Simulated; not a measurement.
Single-point calculation of Sc

System: Sc (slab, 2 atoms in the cell).
Method: DFT, LDA, all-electron LAPW, scalar-relativistic, no spin polarisation.

It belongs to a series of runs on one base structure; here: no images along the normal, LAPW. Figures and captions count atoms from 1; the log counts them from 0 in places.

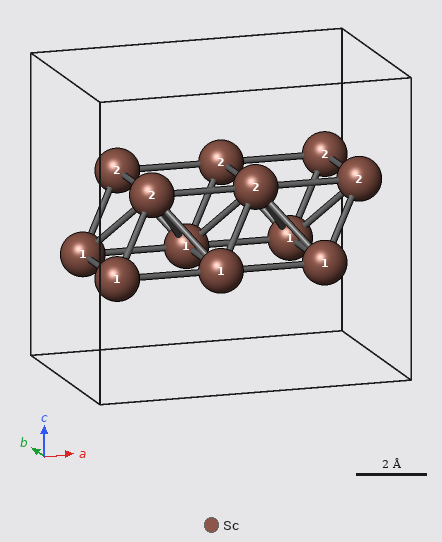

Fig. 1: The structure as given in the input (ball-and-stick view of the 3 × 2 repeat of the cell, with the vacuum cut short, seen slightly off an axis; atoms are numbered from 1 in the order of the input). An atom can appear more than once, as a periodic image. Near neighbours in the periodic cell (some may lie outside the picture): Sc has 8 Sc at 3.01 to 3.16 Å.

### The input
```yaml
crystal:
  lattice:
    - [3.1629660068, 0.0, 0.0]
    - [0.0, 3.1629660068, 0.0]
    - [0.0, 0.0, 18.2366]
  atoms:
    - { symbol: Sc, position: [0.25, 0.25, 0.4448951692] }
    - { symbol: Sc, position: [0.75, 0.75, 0.5551048308] }
  periodic: [true, true, false]
kpoints:
  mp_grid: { grid: [13, 13, 1] }
scf:
  occupations: { method: fermi_dirac, width: 0.05 }
hamiltonian:
  xc: lda
  pseudopotentials: { kind: all_electron, lapw: { basis_error: 0.001 } }
output:
  forces: true
  stress: true
  eigenvalues: true
```

Run on 1 thread of Intel Xeon (Granite Rapids), 32 GiB of memory available, shared host.

Launched with:
```bash
dft run input.yaml --threads 1 --pin off --max-ram 3584MiB --backend cpu --events-out ev --progress --plain --runs-dir out
```

### Output
```
Warning: crystal.periodic: the lattice vector that does not repeat stood 0.000° off the slab's normal, 18.237 Å along it as the deck builds it. The run solves the slab on a vector along the normal, 27.820 Å long, with every atom where it was (on the deck's vector they left 16.23 Å outside them, and the widest stretch free of ions among them is 2.01 Å). A fractional position that the run reports is one of the run's cell, which starts as this one, and not of the deck's: it goes into a deck with that cell's vectors. The slab on that cell runs as it stands in a deck that lists each atom with its symbol and moment, types crystal.periodic and leaves out crystal.checkpoint, crystal.saddle_side, crystal.structure_sha256, crystal.space_group, crystal.setting, crystal.reduce_to_primitive, crystal.supercell, crystal.defects and each atom's wyckoff. Where those keys changed the vectors of the plane, lay the indices of each lattice_plane and lattice_line anew on these rows. Along the normal they count this vector already. An outside_sphere can name other atoms there (type this run's as sites). In the order of the run's atom list the slab is: crystal.lattice: [[3.1629660068, 0.0, 0.0], [0.0, 3.1629660068, 0.0], [0.0, 0.0, 27.81969902946912]]; position: [0.25000000000000006, 0.25000000000000006, 0.29164137376318505]; position: [0.7500000000000001, 0.7500000000000001, 0.3638869258306444];
crystal.periodic: the lattice vector that does not repeat stood 0.000° off the slab's normal, 18.237 Å along it as the deck builds it. The run solves the slab on a vector along the normal, 27.820 Å long, with every atom where it was (on the deck's vector they left 16.23 Å outside them, and the widest stretch free of ions among them is 2.01 Å). A fractional position that the run reports is one of the run's cell, which starts as this one, and not of the deck's: it goes into a deck with that cell's vectors. The slab on that cell runs as it stands in a deck that lists each atom with its symbol and moment, types crystal.periodic and leaves out crystal.checkpoint, crystal.saddle_side, crystal.structure_sha256, crystal.space_group, crystal.setting, crystal.reduce_to_primitive, crystal.supercell, crystal.defects and each atom's wyckoff. Where those keys changed the vectors of the plane, lay the indices of each lattice_plane and lattice_line anew on these rows. Along the normal they count this vector already. An outside_sphere can name other atoms there (type this run's as sites). In the order of the run's atom list the slab is: crystal.lattice: [[3.1629660068, 0.0, 0.0], [0.0, 3.1629660068, 0.0], [0.0, 0.0, 27.81969902946912]]; position: [0.25000000000000006, 0.25000000000000006, 0.29164137376318505]; position: [0.7500000000000001, 0.7500000000000001, 0.3638869258306444];
LAPW: plane waves up to 6.751 Å⁻¹, error target 1.0e-3 eV per atom; small_component_spin mean_spin; Sc in spheres of 1.503 Å, 11 of its electrons in bands, Dirac shells [] (how accurate: hamiltonian.pseudopotentials.lapw.basis_error, Limitations)
Engine: dft, x86_64-unknown-linux-gnu
Pseudopotentials: kind: all_electron
Pseudopotential: Sc, LAPW, valence charge 11, lapw/all_electron/scalar/gaussian/Sc, Koelling and Harmon's equation, gaussian nucleus
Functional definition: SPW92
  exchange = slater_x
  correlation = pw_c
Crystal: 2 atoms, lattice volume = 278.318 Å³
Basis set: ecut = 173.6582528362245 eV, 1479 PW (Γ), exchange–correlation at level 2
Bands: 15, of which v1, the nominal top of the filled ones, is band 11 counted from 1 (10 counted from 0)
Symmetry: 16 space group operations
Space group: P4/nmm (ITA 129), of the structure as read, at distance tolerance 6.5e-5 Å
k-points: 28 of 169
Non-local potential: Sc, projectors of the file, none
Initial density: superposition of atomic densities (neutral atoms: chi_scale 0, normalization atom)
Initial wavefunctions: plane waves of lowest kinetic energy (no species holds an atomic orbital)
Functional: x = slater, c = lda
iter 1 solved again at ethr=4.02e-2 eV; its pass at ethr=1.00e-1 eV (dr2=8.83e0 eV) is discarded
SCF iter   1: F=—  HF=-41498.557057 eV  |F-HF|=—  |Δ(HF+E_count)|=         —  Δρ=2.00e-2  dr2=8.88e0  ethr=4.02e-2  ⟨swp⟩=2.1  Hψ=3250  notcnv=0
preconditioner: auto → LDOS  [metal: Δε(μ)=0.056 eV  Ē_g=2.940 eV  σ=0.050 eV  W_gap=0.27  n_scr=14 (ndim 8)  ℏωp=5.5 eV  f_vac=0.725  D(μ)=1.54/eV (n_scr^D=8)  β→1.0]
SCF iter   2: F=—  HF=-41500.246809 eV  |F-HF|=—  |Δ(HF+E_count)|=    1.69e0  Δρ=3.42e-2  dr2=3.65e1  ethr=4.02e-2  ⟨swp⟩=5.4  Hψ=1862  notcnv=0  defer=13  recentre
SCF iter   3: F=—  HF=-41496.566821 eV  |F-HF|=—  |Δ(HF+E_count)|=    3.68e0  Δρ=9.31e-3  dr2=2.31e0  ethr=4.02e-2  ⟨swp⟩=3.0  Hψ=1648  notcnv=0
SCF iter   4: F=—  HF=-41496.111165 eV  |F-HF|=—  |Δ(HF+E_count)|=   4.56e-1  Δρ=3.10e-3  dr2=3.86e-1  ethr=1.05e-2  ⟨swp⟩=2.6  Hψ=1477  notcnv=0
SCF iter   5: F=—  HF=-41496.062234 eV  |F-HF|=—  |Δ(HF+E_count)|=         —  Δρ=1.61e-3  dr2=1.09e-1  ethr=1.75e-3  ⟨swp⟩=2.7  Hψ=1483  notcnv=0  defer=1
the basis was enlarged: its passes take 201.4 KiB over the memory plan, 1 of 1 planned eigensolver slots
SCF iter   6: F=—  HF=-41496.047134 eV  |F-HF|=—  |Δ(HF+E_count)|=   1.51e-2  Δρ=1.01e-3  dr2=3.82e-2  ethr=4.95e-4  ⟨swp⟩=3.2  Hψ=1618  notcnv=0  defer=1
iter 7 solved again at ethr=1.06e-5 eV; its pass at ethr=1.74e-4 eV (dr2=2.33e-3 eV) is discarded
SCF iter   7: F=—  HF=-41496.042347 eV  |F-HF|=—  |Δ(HF+E_count)|=   4.79e-3  Δρ=2.26e-4  dr2=2.24e-3  ethr=1.06e-5  ⟨swp⟩=3.0  Hψ=2370  notcnv=0
SCF iter   8: F=—  HF=-41496.042049 eV  |F-HF|=—  |Δ(HF+E_count)|=   2.99e-4  Δρ=4.17e-5  dr2=1.98e-5  ethr=1.02e-5  ⟨swp⟩=3.0  Hψ=1576  notcnv=0
SCF iter   9: F=—  HF=-41496.042050 eV  |F-HF|=—  |Δ(HF+E_count)|=   1.33e-6  Δρ=1.20e-5  dr2=1.29e-6  ethr=8.99e-8  ⟨swp⟩=3.3  Hψ=1477  notcnv=0
SCF iter  10: F=—  HF=-41496.042050 eV  |F-HF|=—  |Δ(HF+E_count)|=   5.26e-7  Δρ=4.00e-6  dr2=2.36e-7  ethr=5.87e-9  ⟨swp⟩=3.4  Hψ=1518  notcnv=0
SCF iter  11: F=-41496.042050 eV  HF=-41496.042050 eV  |F-HF|=2.42e-8  |Δ(HF+E_count)|=   3.60e-8  Δρ=1.62e-6  dr2=6.81e-8  ethr=1.07e-9  ⟨swp⟩=3.1  Hψ=1507  notcnv=0
SCF 1 converged in 11 iterations: F = -41496.042050 eV  dr2 = 6.81e-8
```

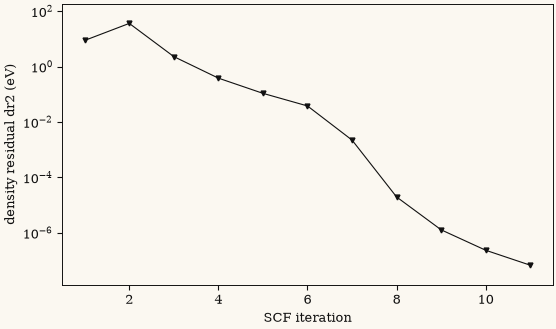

Fig. 2: Convergence of the self-consistent field: density residual dr2 against the SCF iteration. The residual comes down, with one marked jump up, by a factor of about 4, at step 2.

```
SCF converged after 11 iterations
Free energy (F): -41496.042050 eV
Harris-Foulkes:  -41496.042050 eV  (|F-HF|=2.42e-8)
Internal energy: -41495.986629 eV  (E = F + TS)
E sigma→0 (E₀):  -41496.014340 eV
Entropy (-TS):   -0.055421 eV (-27.711 meV/atom)
Fermi energy:    -3.107932 eV
--- Per-component energies (eV) ---
  E_band       = -602.356506
  E_kinetic    = 41831.831432
  E_xc         = -2031.076301
  E_electrostatic = -81296.741761  (all electrons and nuclei)
  E_smearing   = -0.055421  (= −TS)
  E_closure    = 0.000000  (closes the sum)
  E_atoms      = -41487.480998  (free atoms, spherical and without spin; not in F)
  Σ components = -41496.042050   (vs F -41496.042050, Δ=0.00e0)
  Basis errors (estimates in eV, not in F): energy 4.1e-4 per atom: plane waves 3.7e-4 (2.3e-4 summed), levels above the bands 1.9e-18, relativity 2.0e-9, radial functions 3.8e-5, core shells 4.9e-8; eigenvalues (radial functions only) 7.7e-7; not estimated: angular momenta, meshes, grids; target (lapw.basis_error) 1.0e-3; muffin-tin radii Sc 1.503 Å
--- Forces (eV/Å), atoms counted from 1 ---
  atom   1  Sc     0.00000000     0.00000000     0.00468551
  atom   2  Sc     0.00000000     0.00000000    -0.00468551
  max |Σ_I F_I| component: 0.00e0 eV/Å
--- 2D stress c σ (N/m, compression-positive) ---
       -1.033887       0.000000       0.000000
        0.000000      -1.033887       0.000000
        0.000000       0.000000       0.000000
  P = ½ c Tr σ = -1.0339 N/m
--- Band table (eV; the first three rows and the last of 28) ---
  k-point 0: bands = ["-51.9508", "-51.8422", "-31.1184", "-30.7756", "-30.7040", "-30.7040", "-30.5293", "-30.5293", "-7.3170", "-5.4042", "-3.6206", "-3.2244", "-2.8144", "-1.9411", "-1.1227"]
  k-point 1: bands = ["-51.9475", "-51.8420", "-31.1149", "-30.8008", "-30.7000", "-30.6967", "-30.5463", "-30.5304", "-7.2097", "-5.3154", "-3.5783", "-3.1755", "-2.7780", "-1.9099", "-1.1570"]
  k-point 2: bands = ["-51.9379", "-51.8416", "-31.1057", "-30.8574", "-30.6899", "-30.6884", "-30.5918", "-30.5336", "-6.8976", "-5.0682", "-3.4628", "-3.0349", "-2.7141", "-1.7950", "-1.2135"]
  k-point 27: bands = ["-51.8364", "-51.8348", "-31.0179", "-31.0130", "-30.8884", "-30.8805", "-30.7358", "-30.7328", "-4.1321", "-4.1005", "-3.3169", "-3.3046", "-1.2342", "-1.1415", "-0.1490"]
  the weakly bound empty levels are not read free of the cell's end (augmented_plane_waves)
```

### Summary

| quantity | value |
| --- | --- |
| outcome | converged |
| electrons in bands (core shells apart) | 22 |
| free energy | −41496.0421 eV |
| Fermi energy | −3.108 eV |
| largest force (length of the vector) | 0.005 eV/Å |
| wall time | 9.4 s |
| peak memory | 0.51 GiB |
